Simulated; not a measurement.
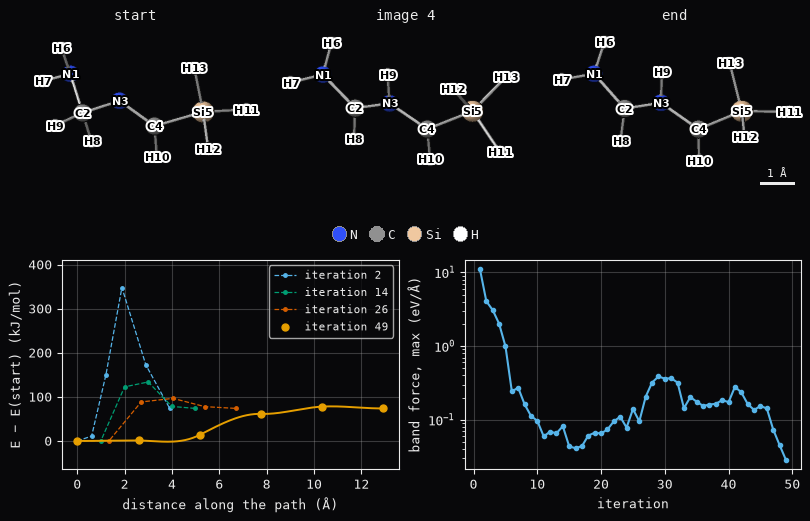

A nudged-elastic-band calculation for C₂H₈N₂Si. Images are numbered from 0 (start) to 5 (end). The plot follows the band through its iterations. Style: ball-and-stick. Shown at a tilt.

All numbers below come from RKS PBE0-D4/def2-SVP. Run with 4 movable images; no climbing image; force threshold 0.03 eV/Å; iteration limit 60; starting path through a guess of the saddle point.

Q: How did the profile develop, and is the result final?

A: The run is converged, with reservations. The band converged in 49 iterations. The largest component of the band force went from 11 to 0.029 eV/Å. No image climbed, so unless symmetry puts the highest image on the saddle point, the true maximum along this path can be higher. The first iteration put the highest image at 431.6 kJ/mol. The highest point, image 4, lies 77.9 kJ/mol above the start and 4.2 kJ/mol above the end; the end is at +73.7 kJ/mol relative to the start.

Cost: 5.7 min on 2 threads of Intel(R) Xeon(R) Platinum 8488C (Sapphire Rapids), with other jobs on the host, peak memory 0.28 GiB.
